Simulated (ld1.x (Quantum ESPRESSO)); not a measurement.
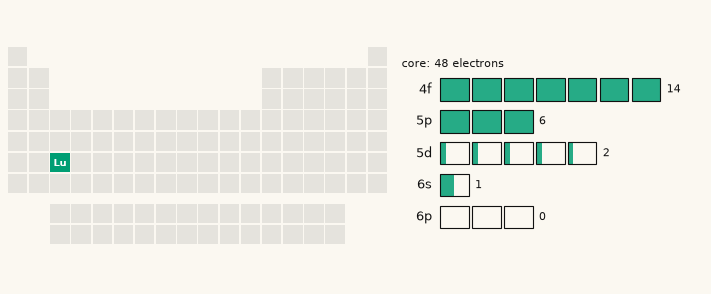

Left, the place of lutetium in the periodic table; right, the valence shells of the reference configuration: a box for each of the 2l + 1 orbitals, shaded by the share of the shell that is filled, with the electron count at the right.

**Pseudopotential generation for Lu**

- system: lutetium (Lu, Z = 71), core [Kr] 4d10 5s2, reference valence 4f14 5p6 5d2 6s1 6p0, valence charge 23.
- method: ultrasoft potential, LDA (PZ), scalar-relativistic, made with ld1.x (Quantum ESPRESSO) 7.5

Input file:
```
 &input
   title='Lu', zed=71., rel=1, dft='PZ', iswitch=3,
   config='[Xe] 4f14 5d2 6s1 6p0',
   nld=4, rlderiv=3.85, eminld=-4.0, emaxld=5.0, deld=0.02
 /
 &inputp
   pseudotype=3, tm=.true., lloc=-2, rcloc=0.85,
   nlcc=.true., rcore=1.26,
   which_augfun='PSQ', rmatch_augfun_nc=.true.,
   file_pseudopw='Lu.UPF', file_wfcaegen='ae.wfc', file_wfcncgen='nc.wfc', file_beta='beta', file_chi='chi', file_wfcusgen='us.wfc'
 /
8
6S  1  0   1.00   0.00  2.70  3.55  0.0
6S  1  0   0.00   0.85  2.70  3.55  0.0
5P  2  1   6.00   0.00  1.85  2.45  0.0
6P  3  1   0.00   0.00  1.85  2.45  0.0
5D  3  2   2.00   0.00  2.75  3.25  0.0
5D  3  2   0.00   1.15  2.75  3.25  0.0
4F  4  3  14.00   0.00  0.95  1.05  0.0
4F  4  3   0.00   2.50  0.95  1.05  0.0
 &test
   configts(1)='4f14 5p6 5d2 6s1 6p0'
 /
```

Input of the test run:
```
 &input
   title='Lu', zed=71., rel=1, dft='PZ', iswitch=2,
   config='[Xe] 4f14 5d2 6s1 6p0'
 /
 &test
   file_pseudo='Lu.UPF', nconf=10,
   configts(1)='4f14 5p6 5d2 6s1 6p0',
   configts(2)='4f14 5p6 5d1 6s2 6p0',
   configts(3)='4f14 5p6 5d1 6s1 6p0',
   configts(4)='4f14 5p6 5d1 6s0 6p0',
   configts(5)='4f14 5p5 5d1 6s2 6p0',
   configts(6)='4f14 5p6 5d0 6s2 6p0',
   configts(7)='4f14 5p6 5d1 6s1.5 6p0',
   configts(8)='4f13 5p6 5d1 6s2 6p0',
   configts(9)='4f14 5p6 5d2 6s1 6p0', lsdts(9)=1,
   configts(10)='4f14 5p6 5d1 6s2 6p0', lsdts(10)=1
 /
```

Launched with:
```bash
ld1.x < Lu.in > Lu.out
```

Log:
```
     Program LD1 v.7.5
     --------------------------- All-electron run ----------------------------

     Lu
     scalar relativistic calculation

     atomic number is 71.00
     dft =PZ   lsd =0 sic =0 latt =0  beta=0.20 tr2=1.0E-14
     Exchange-correlation= PZ
                           (   1   1   0   0   0   0   0)
     mesh =1271 r(mesh) = 100.71756 a.u. xmin = -7.00 dx = 0.01250
     1 Ry =  13.60569312 eV, c = 137.03599908

     n l     nl                  e(Ry)          e(Ha)          e(eV)
     1 0     1S 1( 2.00)     -4644.4224     -2322.2112    -63190.5858
     2 0     2S 1( 2.00)      -790.6144      -395.3072    -10756.8571
     2 1     2P 1( 6.00)      -695.7802      -347.8901     -9466.5717
     3 0     3S 1( 2.00)      -179.0759       -89.5379     -2436.4515
     3 1     3P 1( 6.00)      -150.6222       -75.3111     -2049.3201
     4 0     4S 1( 2.00)       -35.5441       -17.7720      -483.6015
     4 1     4P 1( 6.00)       -26.2027       -13.1013      -356.5054
     3 2     3D 1(10.00)      -116.4059       -58.2030     -1583.7831
     5 0     5S 1( 2.00)        -4.4215        -2.2107       -60.1572
     5 1     5P 1( 6.00)        -2.2657        -1.1329       -30.8268
     4 2     4D 1(10.00)       -14.0189        -7.0094      -190.7368
     4 3     4F 1(14.00)        -0.6486        -0.3243        -8.8251
     5 2     5D 1( 2.00)        -0.1092        -0.0546        -1.4857
     6 0     6S 1( 1.00)        -0.3372        -0.1686        -4.5875
     6 1     6P 1( 0.00)        -0.1011        -0.0506        -1.3758

     final scf error:  6.3E-15 reached in  36 iterations

     Etot =  -29108.831661 Ry,  -14554.415830 Ha, -396045.830745 eV

     Ekin =   31803.287559 Ry,   15901.643780 Ha,  432705.770836 eV
     Encl =  -71757.646816 Ry,  -35878.823408 Ha, -976312.521811 eV
     Eh   =   11428.270223 Ry,    5714.135111 Ha,  155489.537577 eV
     Exc  =    -582.742627 Ry,    -291.371313 Ha,   -7928.617347 eV

     normalization and overlap integrals

     s(1S/1S) =  1.000000  <r> =   0.0193  <r2> =    0.0005  r(max) =   0.0121
     s(2S/2S) =  1.000000  <r> =   0.0819  <r2> =    0.0079  r(max) =   0.0698
     s(2P/2P) =  1.000000  <r> =   0.0729  <r2> =    0.0065  r(max) =   0.0564
     s(3S/3S) =  1.000000  <r> =   0.2128  <r2> =    0.0518  r(max) =   0.1969
     s(3P/3P) =  1.000000  <r> =   0.2125  <r2> =    0.0523  r(max) =   0.1944
     s(4S/4S) =  1.000000  <r> =   0.4782  <r2> =    0.2583  r(max) =   0.4437
     s(4P/4P) =  1.000000  <r> =   0.5081  <r2> =    0.2939  r(max) =   0.4664
     s(3D/3D) =  1.000000  <r> =   0.1925  <r2> =    0.0435  r(max) =   0.1572
     s(5S/5S) =  1.000000  <r> =   1.1720  <r2> =    1.5489  r(max) =   1.0380
     s(5P/5P) =  1.000000  <r> =   1.4009  <r2> =    2.2418  r(max) =   1.1910
     s(4D/4D) =  1.000000  <r> =   0.5477  <r2> =    0.3484  r(max) =   0.4782
     s(4F/4F) =  1.000000  <r> =   0.7261  <r2> =    0.7067  r(max) =   0.4664
     s(5D/5D) =  1.000000  <r> =   3.1337  <r2> =   12.8349  r(max) =   1.9152
     s(6S/6S) =  1.000000  <r> =   3.6915  <r2> =   15.6000  r(max) =   3.0797
     s(6P/6P) =  1.000000  <r> =   5.5288  <r2> =   35.5684  r(max) =   4.4252

     ------------------------ End of All-electron run ------------------------

     --------------------- Generating US pseudopotential ---------------------

      Generating local potential from pseudized AE potential:
      Matching radius rcloc =   0.8500
      Enforcing V''(0)=0 (lloc=-2)

      Local pseudo, rcloc= 0.850 Estimated cut-off energy=    43.69 Ry

      Computing core charge for nlcc:

       r > 1.27 : true rho core
       r < 1.27 : rho core = a sin(br)/r    a=   3.52  b=   2.05

      Integrated core pseudo-charge :   3.08
      Wfc-us  6S rcutus= 3.534  Estimated cut-off energy=     3.73 Ry
      Wfc-us  6S rcutus= 3.534  Estimated cut-off energy=     6.93 Ry
      Wfc-us  5P rcutus= 2.429  Estimated cut-off energy=    14.64 Ry
      Wfc-us  6P rcutus= 2.429  Estimated cut-off energy=    27.43 Ry
      Wfc-us  5D rcutus= 3.278  Estimated cut-off energy=    10.63 Ry
      Wfc-us  5D rcutus= 3.278  Estimated cut-off energy=    20.24 Ry
      Wfc-us  4F rcutus= 1.038  Estimated cut-off energy=   147.17 Ry
      Wfc-us  4F rcutus= 1.038  Estimated cut-off energy=   226.92 Ry

      Problem with multipole  4  1:  6  2 l3=  3      0.0000135

     Q pseudized with Bessel functions
     Expected ecutrho=     711.1931 due to l1=  3   l2=  3

     ------------------- End of pseudopotential generation -------------------

     --------------------------- All-electron run ----------------------------

     Lu
     scalar relativistic calculation

     atomic number is 71.00
     dft =PZ   lsd =0 sic =0 latt =0  beta=0.20 tr2=1.0E-14
     Exchange-correlation= PZ
                           (   1   1   0   0   0   0   0)
     mesh =1271 r(mesh) = 100.71756 a.u. xmin = -7.00 dx = 0.01250
     1 Ry =  13.60569312 eV, c = 137.03599908

     n l     nl                  e(Ry)          e(Ha)          e(eV)
     1 0     1S 1( 2.00)     -4644.4224     -2322.2112    -63190.5858
     2 0     2S 1( 2.00)      -790.6144      -395.3072    -10756.8571
     2 1     2P 1( 6.00)      -695.7802      -347.8901     -9466.5717
     3 0     3S 1( 2.00)      -179.0759       -89.5379     -2436.4515
     3 1     3P 1( 6.00)      -150.6222       -75.3111     -2049.3201
     4 0     4S 1( 2.00)       -35.5441       -17.7720      -483.6015
     4 1     4P 1( 6.00)       -26.2027       -13.1013      -356.5054
     3 2     3D 1(10.00)      -116.4059       -58.2030     -1583.7831
     5 0     5S 1( 2.00)        -4.4215        -2.2107       -60.1572
     5 1     5P 1( 6.00)        -2.2657        -1.1329       -30.8268
     4 2     4D 1(10.00)       -14.0189        -7.0094      -190.7368
     4 3     4F 1(14.00)        -0.6486        -0.3243        -8.8251
     5 2     5D 1( 2.00)        -0.1092        -0.0546        -1.4857
     6 0     6S 1( 1.00)        -0.3372        -0.1686        -4.5875
     6 1     6P 1( 0.00)        -0.1011        -0.0506        -1.3758

     final scf error:  6.3E-15 reached in  36 iterations

     Etot =  -29108.831661 Ry,  -14554.415830 Ha, -396045.830745 eV

     Ekin =   31803.287559 Ry,   15901.643780 Ha,  432705.770836 eV
     Encl =  -71757.646816 Ry,  -35878.823408 Ha, -976312.521811 eV
     Eh   =   11428.270223 Ry,    5714.135111 Ha,  155489.537577 eV
     Exc  =    -582.742627 Ry,    -291.371313 Ha,   -7928.617347 eV

     normalization and overlap integrals

     s(1S/1S) =  1.000000  <r> =   0.0193  <r2> =    0.0005  r(max) =   0.0121
     s(2S/2S) =  1.000000  <r> =   0.0819  <r2> =    0.0079  r(max) =   0.0698
     s(2P/2P) =  1.000000  <r> =   0.0729  <r2> =    0.0065  r(max) =   0.0564
     s(3S/3S) =  1.000000  <r> =   0.2128  <r2> =    0.0518  r(max) =   0.1969
     s(3P/3P) =  1.000000  <r> =   0.2125  <r2> =    0.0523  r(max) =   0.1944
     s(4S/4S) =  1.000000  <r> =   0.4782  <r2> =    0.2583  r(max) =   0.4437
     s(4P/4P) =  1.000000  <r> =   0.5081  <r2> =    0.2939  r(max) =   0.4664
     s(3D/3D) =  1.000000  <r> =   0.1925  <r2> =    0.0435  r(max) =   0.1572
     s(5S/5S) =  1.000000  <r> =   1.1720  <r2> =    1.5489  r(max) =   1.0380
     s(5P/5P) =  1.000000  <r> =   1.4009  <r2> =    2.2418  r(max) =   1.1910
     s(4D/4D) =  1.000000  <r> =   0.5477  <r2> =    0.3484  r(max) =   0.4782
     s(4F/4F) =  1.000000  <r> =   0.7261  <r2> =    0.7067  r(max) =   0.4664
     s(5D/5D) =  1.000000  <r> =   3.1337  <r2> =   12.8349  r(max) =   1.9152
     s(6S/6S) =  1.000000  <r> =   3.6915  <r2> =   15.6000  r(max) =   3.0797
     s(6P/6P) =  1.000000  <r> =   5.5288  <r2> =   35.5684  r(max) =   4.4252

     ------------------------ End of All-electron run ------------------------

     Computing logarithmic derivative in   3.83278
     Computing logarithmic derivative in   3.83278
     Computing the partial wave expansion
     R is outside the sphere for l=    0 j= 0.00
     R is outside the sphere for l=    0 j= 0.00
     R is outside the sphere for l=    1 j= 0.00
     R is outside the sphere for l=    1 j= 0.00
     R is outside the sphere for l=    2 j= 0.00
     R is outside the sphere for l=    2 j= 0.00
     R is outside the sphere for l=    3 j= 0.00
     R is outside the sphere for l=    3 j= 0.00

     ---------------------- Testing the pseudopotential ----------------------

     Lu
     scalar relativistic calculation

     atomic number is 71.00   valence charge is 23.00
     dft =PZ   lsd =0 sic =0 latt =0  beta=0.20 tr2=1.0E-14
     mesh =1271 r(mesh) = 100.71756 xmin = -7.00 dx = 0.01250

     n l     nl             e AE (Ry)        e PS (Ry)    De AE-PS (Ry)
     4 3     4F   1(14.00)       -0.64864       -0.64863       -0.00000
     2 1     5P   1( 6.00)       -2.26573       -2.26573       -0.00000
     3 2     5D   1( 2.00)       -0.10920       -0.10920        0.00000
     1 0     6S   1( 1.00)       -0.33718       -0.33718        0.00000
     3 1     6P   1( 0.00)       -0.10112       -0.10112       -0.00000

     eps = 5.7E-15  iter = 11

     Etot =  -29108.831661 Ry,  -14554.415830 Ha, -396045.830745 eV
     Etotps =  -500.342611 Ry,    -250.171305 Ha,   -6807.508019 eV

     Ekin =     175.077132 Ry,      87.538566 Ha,    2382.045737 eV
     Encl =   -1355.542225 Ry,    -677.771112 Ha,  -18443.091528 eV
     Ehrt =     486.889632 Ry,     243.444816 Ha,    6624.470912 eV
     Ecxc =     -53.669349 Ry,     -26.834675 Ha,    -730.208698 eV
     (Ecc =      -3.019560 Ry,      -1.509780 Ha,     -41.083209 eV)
     Epseu=     246.902200 Ry,     123.451100 Ha,    3359.275558 eV

     ---------------------- End of pseudopotential test ----------------------
```

Output of the test run (extracts):
```
     ---------------------- Testing the pseudopotential ----------------------

     Lu
     scalar relativistic calculation

     atomic number is 71.00   valence charge is 23.00
     dft =PZ   lsd =0 sic =0 latt =0  beta=0.20 tr2=1.0E-14
     mesh =1271 r(mesh) = 100.71756 xmin = -7.00 dx = 0.01250

     n l     nl             e AE (Ry)        e PS (Ry)    De AE-PS (Ry)
     4 3     4F   1(14.00)       -0.64864       -0.64863       -0.00000
     2 1     5P   1( 6.00)       -2.26573       -2.26573       -0.00000
     3 2     5D   1( 2.00)       -0.10920       -0.10920        0.00000
     1 0     6S   1( 1.00)       -0.33718       -0.33718        0.00000
     3 1     6P   1( 0.00)       -0.10112       -0.10112       -0.00000

     eps = 5.7E-15  iter = 11

     Etot =  -29108.831661 Ry,  -14554.415830 Ha, -396045.830744 eV
     Etotps =  -500.342611 Ry,    -250.171305 Ha,   -6807.508019 eV

     Ekin =     175.077132 Ry,      87.538566 Ha,    2382.045737 eV
     Encl =   -1355.542225 Ry,    -677.771113 Ha,  -18443.091529 eV
     Ehrt =     486.889632 Ry,     243.444816 Ha,    6624.470913 eV
     Ecxc =     -53.669349 Ry,     -26.834675 Ha,    -730.208698 eV
     (Ecc =      -3.019560 Ry,      -1.509780 Ha,     -41.083209 eV)
     Epseu=     246.902200 Ry,     123.451100 Ha,    3359.275559 eV

     ---------------------- End of pseudopotential test ----------------------
```

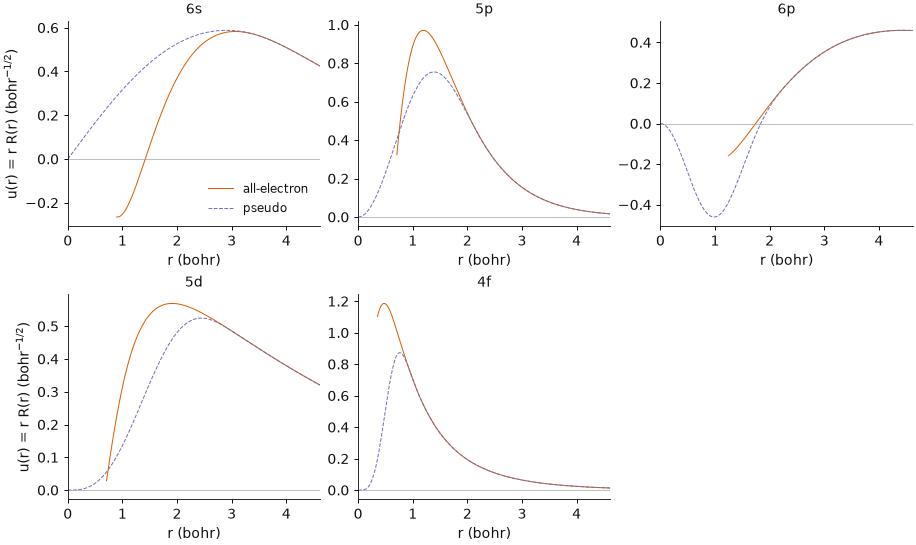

Pseudo-waves (dashed) against the all-electron radial functions (solid). The innermost oscillations of some all-electron curves aren't drawn. Reference configuration 4f14 5p6 5d2 6s1 6p0.

- Matching radii: 6s at 3.55 bohr; 5p at 2.45 bohr; 6p at 2.45 bohr; 5d at 3.25 bohr; 4f at 1.05 bohr. The curves merge smoothly, so the plot gives these only roughly.
- Nodes of the pseudo-waves: 6s has no node; 5p has no node; 6p has a node at about 1.8 bohr; 5d has no node; 4f has no node. A node in 6p is allowed, since a lower shell of the same l is also in the valence. The potential isn't sound: its overlap operator has a negative eigenvalue, -3.7. The s, p and d channels couldn't be tested for ghost states or cutoffs, since the overlap operator isn't positive definite there.

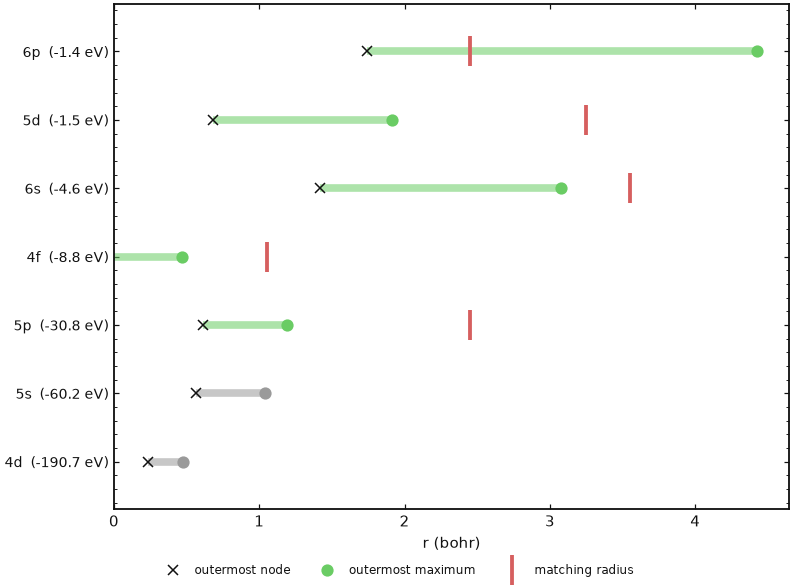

Outer shells of the all-electron reference atom: each bar runs from the outermost node (or the nucleus) to the outermost maximum of u(r); the tick is the radius chosen for the pseudo-wave. Shells without a tick have no pseudo-wave of their own. Levels, nodes and maxima are from ld1.x, scalar-relativistic.

- Radii against the shells: 5p: 2.45 bohr, outside the maximum; 4f: 1.05 bohr, outside the maximum; 6s: 3.55 bohr, outside the maximum; 5d: 3.25 bohr, outside the maximum; 6p: 2.45 bohr, between node and maximum.

Key numbers:

- outcome: generated, but the overlap operator is not positive, so unusable
- configuration tests: test run stopped at test 1 of 9 (negative rho)
- lowest eigenvalue of the overlap operator S in a Bessel basis (separate test): -3.7 (d channel); it is negative, so in a basis up to 400 Ry S is not positive definite
- density cutoff estimated by the generator: 711 Ry
- range over which the phases arctan(r u′/u) at the test radius agree within 0.05 rad (a looser test near the poles than one of phase shifts): p: between about -1.4 and 0.5 Ry; f: over the whole range computed; s: not judged; d: not judged
- hardware: 1 CPU thread, shared host
- wall time: 1.8 s

Notes:

The s, p and d channels couldn't be tested for ghost states or cutoffs, since the overlap operator isn't positive definite there.
